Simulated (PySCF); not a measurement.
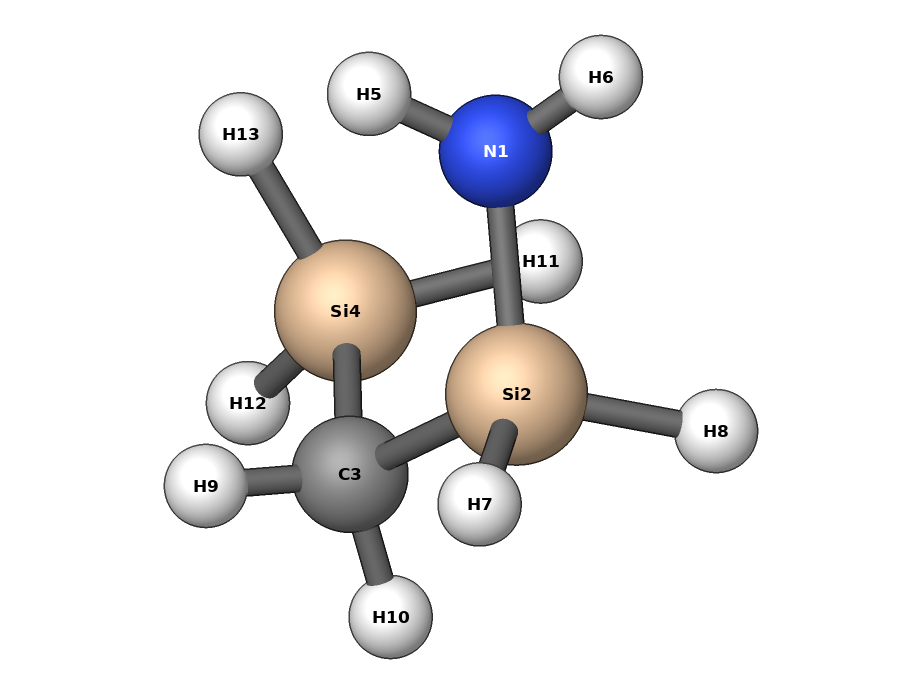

The computed structure is the end point of a PBE0-D3(BJ)/def2-SVP optimisation. No frequency run is at hand to confirm it as a minimum. Level of theory: GIAO WP04/pcSseg-2 NMR shielding, non-relativistic, gas phase (PySCF 2.14.0). Principal shieldings σ11 ≤ σ22 ≤ σ33, span Ω = σ33 − σ11, skew κ = 3(σiso − σ22)/Ω.

Give the shielding tensors of the N atoms.

```tsv
atom	σ11	σ22	σ33	σiso	Ω	κ
N1	212.2	241.4	259.1	237.6	46.9	−0.25
```

Shieldings and span in ppm.

Time and hardware: the WP04/pcSseg-2 NMR shielding run behind this (13 atoms in its input) took 51 s (wall time) on one thread of Arm Neoverse N1, with a peak memory of 1.1 GiB. The host was shared with other jobs, which can slow a run.
